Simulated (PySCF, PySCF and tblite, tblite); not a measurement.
# C6H13FGe: telling isomers apart by computed NMR, part 3 of 4

PySCF and tblite. Atoms count from 0. The steps go on from the part before.

## (13) The ensemble, isomer B: properties at WP04/6-31G*

The job: settings as JSON, then the geometry in Å.

```
{"job": {"study": "conf", "smiles": "F[C@H]1CCC[C@H]([GeH3])C1", "search": {"seed": 2297, "n_embed": 60, "ff_keep": 14, "window": 2.5, "nmax": 5, "temps": [250, 298.15, 350], "t_ref": 298.15, "order": 0.002}, "level": {"nmr": {"xc": "WP04", "basis": "6-31G*"}, "sp": {"xc": "PBE0", "basis": "def2-SVP"}}, "kind": "conf"}, "charge": 0, "multiplicity": 1}
F      1.257356    -2.196775    -0.260871
C      1.209013    -1.194132     0.695553
C      2.039992    -0.007799     0.218117
C      1.404432     0.641229    -1.008849
C     -0.031411     1.059012    -0.709564
C     -0.861193    -0.150404    -0.291490
Ge    -2.744497     0.362640     0.060428
C     -0.246792    -0.810300     0.939121
H      1.648603    -1.637498     1.600088
H      2.104343     0.712955     1.035430
H      3.049083    -0.350289    -0.018648
H      1.407518    -0.076977    -1.831529
H      1.995412     1.507350    -1.313331
H     -0.037072     1.801342     0.094958
H     -0.473902     1.523591    -1.595139
H     -0.845808    -0.878302    -1.109314
H     -3.584479    -0.806873     0.465331
H     -2.823638     1.361631     1.173094
H     -3.385046     0.990067    -1.136717
H     -0.811448    -1.708627     1.203016
H     -0.279384    -0.124897     1.789845
```

Standard output:

```text
conformer  sym    E(xTB)   E(DFT)   G(298.15 K)  weight  dipole/D
    1     C1      0.000    1.613    1.837   0.0431    1.792
    2     C1      0.698    0.000    0.000   0.9569    1.486

mean shielding (ppm) by class
class atoms           250 K   298.15 K      350 K
  0 F  0            396.546    396.331    396.086
  1 C  1             99.092     99.072     99.049
  2 C  2            152.977    152.941    152.901
  3 C  3            160.403    160.393    160.382
  4 C  4            154.415    154.427     154.44
  5 C  5            159.843    159.775    159.697
  6 Ge 6           1650.532   1650.778   1651.058
  7 C  7            149.556    149.536    149.513
  8 H  8             27.865     27.863     27.862
  9 H  9              31.29     31.278     31.264
 10 H  10            30.684     30.691     30.698
 11 H  11            30.755     30.759     30.764
 12 H  12            31.163     31.161     31.159
 13 H  13            31.236      31.23     31.224
 14 H  14            30.861     30.865      30.87
 15 H  15            30.761     30.763     30.765
 16 H  16,17,18      29.571     29.569     29.566
 17 H  19            30.538     30.543     30.549
 18 H  20            31.225     31.211     31.195
```

It took 96 s on 1 thread of Arm Neoverse V2, shared host. This counts the runs that the step sums up.

The search (ETKDG, UFF, GFN2-xTB) embedded 60 structures, kept 6 distinct ones after the force field and 2 after xTB; 2 were carried on (window 2.5 kcal/mol at the search's own energies). Energies: PBE0/def2-SVP with D3(BJ).

The conformers at 298 K:

```tsv
no.	group	mirror pair	ΔE xTB	ΔE DFT	ΔG	weight (%)	μ (D)	A, B, C (GHz)
1	C1	no	0.00	1.61	1.84	4.3	1.79	2.16, 0.87, 0.74
2	C1	no	0.70	0.00	0.00	95.7	1.49	2.84, 0.70, 0.62
```

Energies in kcal/mol. ΔG holds xTB vibrations and rotation, symmetry numbers and mirror pairs.

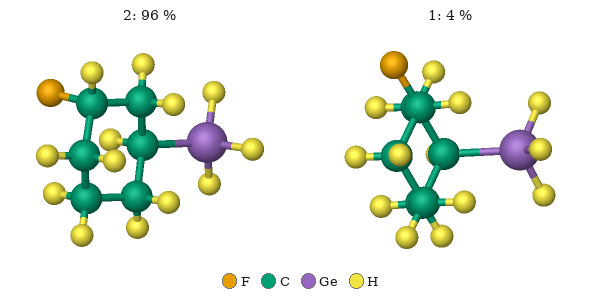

The conformers with their weights.

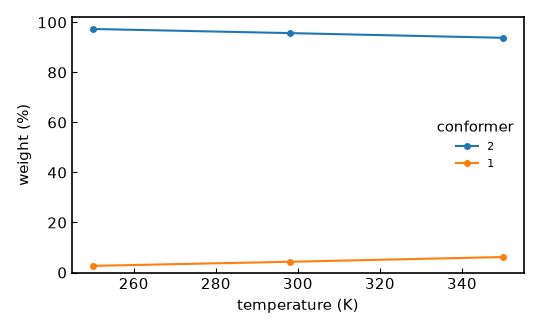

Weights against temperature.

Other ways of weighting, at the same temperature:

```tsv
scheme	2	1	mean μ (D)
DFT free energy	96	4	1.50
DFT energy, symmetry counted	94	6	1.50
DFT energy alone	94	6	1.50
xTB energy, symmetry counted	24	76	1.72
xTB free energy	31	69	1.70
lowest conformer only	100	0	1.49
equal weights	50	50	1.64
conformers found from three starts alone	100	0	1.49
```

Shifts against references run at the same level (1H TMS 32.67, 13C TMS 186.1, 19F CFCl3 194.2 ppm of shielding), by class of atoms, at 298 K:

```tsv
atoms	environment	no. 2	no. 1	average
C1	sp3 CH bonded to F	87.0	88.2	87.0
C7	sp3 CH2 in a ring	36.5	37.7	36.5
C2	sp3 CH2 in a ring	33.1	35.2	33.1
C4	sp3 CH2 in a ring	31.7	31.0	31.7
C5	sp3 CH bonded to Ge	26.1	30.3	26.3
C3	sp3 CH2 in a ring	25.7	26.3	25.7
H8	hydrogen on an sp3 CH bonded to F	4.80	4.88	4.81
H16, H17, H18	hydrogen on a germanium bonded to C	3.09	3.24	3.10
H19	hydrogen on an sp3 CH2 in a ring	2.14	1.84	2.13
H10	hydrogen on an sp3 CH2 in a ring	1.99	1.60	1.98
H11	hydrogen on an sp3 CH2 in a ring	1.92	1.66	1.91
H15	hydrogen on an sp3 CH bonded to Ge	1.91	1.79	1.91
H14	hydrogen on an sp3 CH2 in a ring	1.81	1.57	1.80
H12	hydrogen on an sp3 CH2 in a ring	1.50	1.63	1.51
H20	hydrogen on an sp3 CH2 in a ring	1.42	2.27	1.46
H13	hydrogen on an sp3 CH2 in a ring	1.42	1.76	1.44
H9	hydrogen on an sp3 CH2 in a ring	1.36	2.11	1.39
F0	fluorine on an sp3 carbon	-202.7	-189.6	-202.1
Ge6	germanium bonded to C, 3 H	1650 (σ)	1665 (σ)	1651 (σ)
```

Effective distances for nuclear Overhauser effects, ⟨r⁻⁶⟩^(−1/6) over all pairs of two classes (Å): H9···H10 1.77; H11···H12 1.77; H13···H14 1.77; H19···H20 1.77; H8···H9 2.46; H8···H20 2.46; H10···H11 2.46; H15···H19 2.46.

## (14) Shieldings, isomer B, conformer 1: B97-2/cc-pVDZ

The job: settings as JSON, then the geometry in Å.

```
{"job": {"xc": "B97-2", "basis": "cc-pVDZ", "grid": 3, "kind": "nmr", "pop": false}, "charge": 0, "multiplicity": 1}
F      1.604168    -2.029642     1.409375
C      0.821378    -0.990753     0.933244
C      1.689046     0.243498     0.731504
C      0.843706     1.384219     0.176073
C      0.170863     0.968573    -1.126534
C     -0.686640    -0.278095    -0.928181
Ge    -2.330250     0.066718     0.145418
C      0.158949    -1.416079    -0.367458
H      0.063343    -0.811978     1.709654
H      2.146884     0.528104     1.680599
H      2.490302    -0.004882     0.031416
H      1.473241     2.259971     0.008005
H      0.076481     1.658408     0.906376
H     -0.450386     1.788390    -1.498195
H      0.938440     0.764877    -1.879469
H     -1.058519    -0.594003    -1.911371
H     -2.128404     0.528267     1.554982
H     -3.155267     1.120008    -0.526548
H     -3.160695    -1.175538     0.219603
H      0.941579    -1.691444    -1.080959
H     -0.457140    -2.301676    -0.188007
```

Standard output:

```text
coarse grid: 75936 points
cycle   1  E = -2413.6465115118  dE =  2.750e-01  |g| = 5.842e-01  |ddm| = 8.207e+00
cycle   2  E = -2413.6094759187  dE =  3.704e-02  |g| = 7.550e-01  |ddm| = 2.134e+00
cycle   3  E = -2413.7167676930  dE = -1.073e-01  |g| = 5.579e-02  |ddm| = 1.125e+00
cycle   4  E = -2413.7172808813  dE = -5.132e-04  |g| = 2.689e-02  |ddm| = 1.231e-01
cycle   5  E = -2413.7174402524  dE = -1.594e-04  |g| = 7.030e-03  |ddm| = 5.025e-02
cycle   6  E = -2413.7174513353  dE = -1.108e-05  |g| = 1.990e-03  |ddm| = 1.265e-02
cycle   7  E = -2413.7174522318  dE = -8.965e-07  |g| = 4.902e-04  |ddm| = 3.815e-03
final grid: 247120 points
cycle   8  E = -2413.7174297558  dE = -1.278e-07  |g| = 6.075e-04  |ddm| = 5.153e-03
cycle   9  E = -2413.7174296669  dE =  8.894e-08  |g| = 8.486e-04  |ddm| = 2.362e-03
cycle  10  E = -2413.7174298521  dE = -1.852e-07  |g| = 5.677e-05  |ddm| = 1.367e-03
cycle  11  E = -2413.7174298529  dE = -7.744e-10  |g| = 1.460e-05  |ddm| = 1.081e-04
converged SCF energy = -2413.7174298529

GIAO shielding tensors (ppm)
atom      isotropic    diamagn.    paramagn.     s11        s22        s33       span
  0 F      380.373     467.920     -87.547    360.980    374.139    406.000     45.020
  1 C      108.945     246.760    -137.815     73.673     91.342    161.819     88.146
  2 C      160.455     246.915     -86.460    150.154    161.744    169.467     19.313
  3 C      171.280     247.433     -76.153    164.372    170.172    179.296     14.924
  4 C      165.606     245.949     -80.343    159.861    163.142    173.815     13.954
  5 C      168.607     243.780     -75.173    160.439    168.624    176.758     16.319
  6 Ge    1738.227    2756.126   -1017.899   1655.653   1707.755   1851.274    195.621
  7 C      158.356     246.857     -88.500    148.596    159.100    167.373     18.777
  8 H       27.112      33.291      -6.179     22.822     27.566     30.948      8.126
  9 H       29.671      29.385       0.286     25.767     27.769     35.477      9.709
 10 H       30.500      31.129      -0.629     27.559     28.415     35.526      7.967
 11 H       30.110      29.332       0.778     24.985     27.957     37.389     12.404
 12 H       30.277      33.401      -3.124     26.286     30.181     34.365      8.078
 13 H       29.993      30.875      -0.882     25.421     28.822     35.736     10.315
 14 H       30.339      31.515      -1.176     26.107     28.070     36.839     10.732
 15 H       29.778      30.243      -0.465     25.884     27.467     35.982     10.097
 16 H       28.039      31.317      -3.278     21.011     24.730     38.375     17.364
 17 H       28.494      30.100      -1.606     21.589     23.203     40.690     19.101
 18 H       28.434      30.094      -1.660     21.570     23.251     40.481     18.911
 19 H       30.106      31.565      -1.458     26.819     28.092     35.408      8.590
 20 H       29.492      30.888      -1.397     25.150     29.062     34.264      9.114
```

Run time: 45 s. Hardware: 1 thread of Arm Neoverse V2, shared host; peak memory 1.1 GiB.

In short: HOMO -7.90 eV, LUMO 1.18 eV; dipole 1.75 D.

## (15) Single-point energy, isomer B, conformer 1: LC-wPBE/pcseg-1

Changed since step 14:

```diff
@@ -1,2 +1,2 @@
-{"job": {"xc": "B97-2", "basis": "cc-pVDZ", "grid": 3, "kind": "nmr", "pop": false}, "charge": 0, "multiplicity": 1}
+{"job": {"xc": "LC-wPBE", "basis": "pcseg-1", "kind": "sp"}, "charge": 0, "multiplicity": 1}
 F      1.604168    -2.029642     1.409375
```

Standard output:

```text
coarse grid: 75936 points
cycle   1  E = -2412.4804036568  dE =  7.288e-01  |g| = 5.329e-01  |ddm| = 4.350e+00
cycle   2  E = -2412.5041742041  dE = -2.377e-02  |g| = 5.176e-01  |ddm| = 8.574e-01
cycle   3  E = -2412.5460460435  dE = -4.187e-02  |g| = 5.988e-02  |ddm| = 3.957e-01
cycle   4  E = -2412.5468739841  dE = -8.279e-04  |g| = 2.144e-02  |ddm| = 8.167e-02
cycle   5  E = -2412.5469839883  dE = -1.100e-04  |g| = 4.708e-03  |ddm| = 3.210e-02
cycle   6  E = -2412.5469898869  dE = -5.899e-06  |g| = 1.024e-03  |ddm| = 6.537e-03
final grid: 161728 points
cycle   7  E = -2412.5469458612  dE = -3.622e-07  |g| = 5.156e-04  |ddm| = 3.146e-03
cycle   8  E = -2412.5469459004  dE = -3.919e-08  |g| = 3.824e-04  |ddm| = 1.050e-03
cycle   9  E = -2412.5469459316  dE = -3.120e-08  |g| = 4.649e-05  |ddm| = 3.722e-04
cycle  10  E = -2412.5469459328  dE = -1.276e-09  |g| = 2.099e-05  |ddm| = 1.617e-04
cycle  11  E = -2412.5469459330  dE = -1.642e-10  |g| = 4.800e-06  |ddm| = 6.127e-05
converged SCF energy = -2412.5469459330
```

It took 35 s on 1 thread of Arm Neoverse V2, shared host; peak memory 0.81 GiB.

Key values: HOMO -10.93 eV, LUMO 3.08 eV; dipole 1.94 D.

## (16) Shieldings, isomer B, conformer 2: B97-2/cc-pVDZ

The job: settings as JSON, then the geometry in Å.

```
{"job": {"xc": "B97-2", "basis": "cc-pVDZ", "grid": 3, "kind": "nmr", "pop": false}, "charge": 0, "multiplicity": 1}
F      1.257356    -2.196775    -0.260871
C      1.209013    -1.194132     0.695553
C      2.039992    -0.007799     0.218117
C      1.404432     0.641229    -1.008849
C     -0.031411     1.059012    -0.709564
C     -0.861193    -0.150404    -0.291490
Ge    -2.744497     0.362640     0.060428
C     -0.246792    -0.810300     0.939121
H      1.648603    -1.637498     1.600088
H      2.104343     0.712955     1.035430
H      3.049083    -0.350289    -0.018648
H      1.407518    -0.076977    -1.831529
H      1.995412     1.507350    -1.313331
H     -0.037072     1.801342     0.094958
H     -0.473902     1.523591    -1.595139
H     -0.845808    -0.878302    -1.109314
H     -3.584479    -0.806873     0.465331
H     -2.823638     1.361631     1.173094
H     -3.385046     0.990067    -1.136717
H     -0.811448    -1.708627     1.203016
H     -0.279384    -0.124897     1.789845
```

Standard output:

```text
coarse grid: 75936 points
cycle   1  E = -2413.6468590649  dE =  2.641e-01  |g| = 5.934e-01  |ddm| = 8.212e+00
cycle   2  E = -2413.5953809193  dE =  5.148e-02  |g| = 8.020e-01  |ddm| = 2.149e+00
cycle   3  E = -2413.7202000540  dE = -1.248e-01  |g| = 6.035e-02  |ddm| = 1.165e+00
cycle   4  E = -2413.7208314586  dE = -6.314e-04  |g| = 2.641e-02  |ddm| = 1.229e-01
cycle   5  E = -2413.7209869513  dE = -1.555e-04  |g| = 7.051e-03  |ddm| = 5.110e-02
cycle   6  E = -2413.7209978308  dE = -1.088e-05  |g| = 1.783e-03  |ddm| = 1.154e-02
cycle   7  E = -2413.7209985518  dE = -7.210e-07  |g| = 3.914e-04  |ddm| = 3.292e-03
final grid: 247120 points
cycle   8  E = -2413.7209880067  dE = -1.803e-07  |g| = 4.271e-04  |ddm| = 5.333e-03
cycle   9  E = -2413.7209879654  dE =  4.129e-08  |g| = 5.891e-04  |ddm| = 1.689e-03
cycle  10  E = -2413.7209880524  dE = -8.700e-08  |g| = 3.987e-05  |ddm| = 9.476e-04
cycle  11  E = -2413.7209880528  dE = -3.492e-10  |g| = 1.267e-05  |ddm| = 8.426e-05
converged SCF energy = -2413.7209880528

GIAO shielding tensors (ppm)
atom      isotropic    diamagn.    paramagn.     s11        s22        s33       span
  0 F      397.153     474.297     -77.144    343.857    417.622    429.980     86.123
  1 C      110.858     242.834    -131.977     76.867     94.625    161.081     84.214
  2 C      163.322     247.461     -84.139    155.493    164.069    170.404     14.911
  3 C      171.736     245.769     -74.033    161.763    169.317    184.128     22.365
  4 C      164.157     246.339     -82.182    156.291    163.530    172.651     16.361
  5 C      172.995     242.891     -69.896    162.459    172.071    184.454     21.995
  6 Ge    1720.317    2755.003   -1034.686   1652.554   1657.951   1850.446    197.892
  7 C      159.039     248.127     -89.088    147.377    158.783    170.958     23.581
  8 H       27.022      28.876      -1.854     23.936     26.085     31.045      7.109
  9 H       30.580      31.679      -1.099     27.641     28.125     35.974      8.333
 10 H       29.838      28.120       1.718     25.723     27.564     36.227     10.504
 11 H       30.028      31.556      -1.528     27.105     28.119     34.861      7.756
 12 H       30.297      28.998       1.299     25.236     28.195     37.460     12.223
 13 H       30.595      33.184      -2.589     25.832     31.176     34.777      8.945
 14 H       29.958      31.097      -1.139     24.027     30.455     35.392     11.365
 15 H       29.980      32.611      -2.631     25.836     30.390     33.714      7.879
 16 H       28.408      29.615      -1.206     21.552     23.256     40.417     18.864
 17 H       28.688      30.257      -1.568     22.186     24.166     39.713     17.527
 18 H       28.394      29.632      -1.238     21.587     23.247     40.349     18.762
 19 H       29.678      31.039      -1.361     24.220     29.746     35.068     10.848
 20 H       30.491      33.305      -2.814     26.384     30.577     34.511      8.128
```

Run time: 43 s. Hardware: 1 thread of Arm Neoverse V2, shared host; peak memory 0.97 GiB.

Key values: HOMO -7.43 eV, LUMO 1.21 eV; dipole 1.45 D.

## (17) Single-point energy, isomer B, conformer 2: LC-wPBE/pcseg-1

Changed since step 16:

```diff
@@ -1,2 +1,2 @@
-{"job": {"xc": "B97-2", "basis": "cc-pVDZ", "grid": 3, "kind": "nmr", "pop": false}, "charge": 0, "multiplicity": 1}
+{"job": {"xc": "LC-wPBE", "basis": "pcseg-1", "kind": "sp"}, "charge": 0, "multiplicity": 1}
 F      1.257356    -2.196775    -0.260871
```

Standard output:

```text
coarse grid: 75936 points
cycle   1  E = -2412.4842767326  dE =  7.047e-01  |g| = 5.317e-01  |ddm| = 4.373e+00
cycle   2  E = -2412.5083424490  dE = -2.407e-02  |g| = 5.144e-01  |ddm| = 8.211e-01
cycle   3  E = -2412.5498036257  dE = -4.146e-02  |g| = 6.035e-02  |ddm| = 3.805e-01
cycle   4  E = -2412.5506282623  dE = -8.246e-04  |g| = 2.079e-02  |ddm| = 8.251e-02
cycle   5  E = -2412.5507311882  dE = -1.029e-04  |g| = 4.386e-03  |ddm| = 3.134e-02
cycle   6  E = -2412.5507362486  dE = -5.060e-06  |g| = 1.026e-03  |ddm| = 6.307e-03
final grid: 161728 points
cycle   7  E = -2412.5506526541  dE = -3.532e-07  |g| = 5.119e-04  |ddm| = 3.538e-03
cycle   8  E = -2412.5506526892  dE = -3.508e-08  |g| = 3.751e-04  |ddm| = 1.109e-03
cycle   9  E = -2412.5506527234  dE = -3.422e-08  |g| = 4.381e-05  |ddm| = 3.800e-04
cycle  10  E = -2412.5506527245  dE = -1.122e-09  |g| = 2.101e-05  |ddm| = 1.629e-04
cycle  11  E = -2412.5506527247  dE = -1.528e-10  |g| = 3.932e-06  |ddm| = 5.993e-05
converged SCF energy = -2412.5506527247
```

Run time: 34 s. Hardware: 1 thread of Arm Neoverse V2, shared host; peak memory 0.76 GiB.

This run: HOMO -10.45 eV, LUMO 3.13 eV; dipole 1.59 D.

## (18) The ensemble, isomer B: properties at B97-2/cc-pVDZ

Changed since step 13:

```diff
@@ -1,2 +1,2 @@
-{"job": {"study": "conf", "smiles": "F[C@H]1CCC[C@H]([GeH3])C1", "search": {"seed": 2297, "n_embed": 60, "ff_keep": 14, "window": 2.5, "nmax": 5, "temps": [250, 298.15, 350], "t_ref": 298.15, "order": 0.002}, "level": {"nmr": {"xc": "WP04", "basis": "6-31G*"}, "sp": {"xc": "PBE0", "basis": "def2-SVP"}}, "kind": "conf"}, "charge": 0, "multiplicity": 1}
+{"job": {"study": "conf", "smiles": "F[C@H]1CCC[C@H]([GeH3])C1", "search": {"seed": 2297, "n_embed": 60, "ff_keep": 14, "window": 2.5, "nmax": 5, "temps": [250, 298.15, 350], "t_ref": 298.15, "order": 0.002}, "level": {"nmr": {"xc": "B97-2", "basis": "cc-pVDZ", "grid": 3}, "sp": {"xc": "LC-wPBE", "basis": "pcseg-1"}, "change": "B97-2/cc-pVDZ; energies LC-wPBE/pcseg-1; grid level 3"}, "kind": "conf"}, "charge": 0, "multiplicity": 1}
 F      1.257356    -2.196775    -0.260871
```

Standard output:

```text
conformer  sym    E(xTB)   E(DFT)   G(298.15 K)  weight  dipole/D
    1     C1      0.000    1.732    1.956   0.0355    1.936
    2     C1      0.698    0.000    0.000   0.9645    1.593

mean shielding (ppm) by class
class atoms           250 K   298.15 K      350 K
  0 F  0            396.799    396.556    396.269
  1 C  1            110.817    110.789    110.757
  2 C  2            163.262     163.22    163.171
  3 C  3            171.727     171.72    171.712
  4 C  4            164.188    164.209    164.233
  5 C  5            172.903    172.839    172.764
  6 Ge 6           1720.694   1720.954   1721.261
  7 C  7            159.025    159.015    159.003
  8 H  8             27.024     27.025     27.027
  9 H  9             30.561     30.548     30.532
 10 H  10            29.852     29.861     29.873
 11 H  11             30.03     30.031     30.033
 12 H  12            30.296     30.296     30.296
 13 H  13            30.582     30.574     30.563
 14 H  14            29.966     29.971     29.978
 15 H  15            29.976     29.973     29.969
 16 H  16,17,18      28.493     28.491     28.488
 17 H  19            29.687     29.693       29.7
 18 H  20             30.47     30.455     30.438
```

Run time: 2.6 min. Hardware: 1 thread of Arm Neoverse V2, shared host. This counts the runs that the step sums up.

Against the first level, at 298 K (shieldings, ppm; largest changes first):

```tsv
atoms	WP04/6-31G*	B97-2/cc-pVDZ	change
Ge6	1651	1721	+70
C5	159.8	172.8	+13.1
C1	99.1	110.8	+11.7
C3	160.4	171.7	+11.3
C2	152.9	163.2	+10.3
C4	154.4	164.2	+9.8
C7	149.5	159.0	+9.5
H16, H17, H18	29.57	28.49	-1.08
H14	30.86	29.97	-0.89
H12	31.16	30.30	-0.87
```

Weights: from PBE0/def2-SVP energies 1: 4 %, 2: 96 %; from LC-wPBE/pcseg-1 energies 1: 4 %, 2: 96 % (with a dispersion term where the level has one and the same thermal terms, so they don't follow from the SCF energies alone). Times: 96 s and 2.6 min.

[end of part 3 of 4]
